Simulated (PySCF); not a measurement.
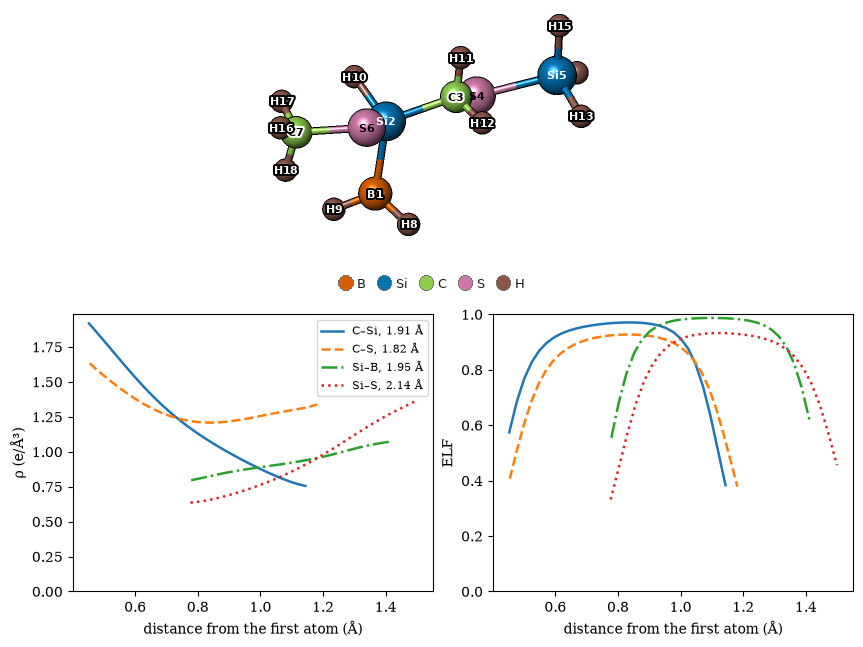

Figure 1: C2H11BS2Si2. Total electron density and ELF along straight lines between neighbouring atoms. The curves leave out the atomic cores. The structure is drawn too.

Geometry: GFN2-xTB.

The calculation used PySCF, CAM-B3LYP/def2-SVPD, SCF density, gas phase.

```xyz
18

B    -1.0498   -0.4946    2.0121
Si   -0.6881   -0.7839    0.1211
C     1.0022   -0.1898   -0.5267
S     2.2583   -1.2611    0.2617
Si    4.0394   -0.2928   -0.4281
S    -2.1164    0.6420   -0.7371
C    -3.6518   -0.2912   -0.4673
H    -0.5129    0.3634    2.5995
H    -1.9222   -1.0485    2.5620
H    -0.9720   -2.0260   -0.6205
H     1.1137   -0.2795   -1.6047
H     1.2093    0.8387   -0.2395
H     4.0111    1.0787    0.0703
H     5.1094   -1.0902    0.1408
H     4.0218   -0.3037   -1.8869
H    -4.4309    0.2142   -1.0280
H    -3.5315   -1.3065   -0.8295
H    -3.8982   -0.2923    0.5891
```

### Compare the contacts.

C–Si (1.91 Å): the density is about 0.93 e/Å³ at the midpoint; the ELF peaks at about 1 between the atoms, as expected for a covalent bond.
C–S (1.82 Å): the density is about 1.2 e/Å³ at the midpoint; the ELF peaks at about 0.95 between the atoms (a shared electron pair).
Si–B (1.95 Å): the density is about 0.88 e/Å³ at the midpoint; the ELF peaks at about 1 between the atoms, as expected for a covalent bond.
Si–S (2.14 Å): ρ is about 0.83 e/Å³ halfway; the ELF peaks at about 0.95 between the atoms: localised, covalent bonding.

The TDDFT CAM-B3LYP/def2-SVPD run behind this (18 atoms in its input) needed 2.4 min of wall time on one thread of Arm Neoverse N1, with a peak memory of 1.1 GiB. The host was shared with other jobs.
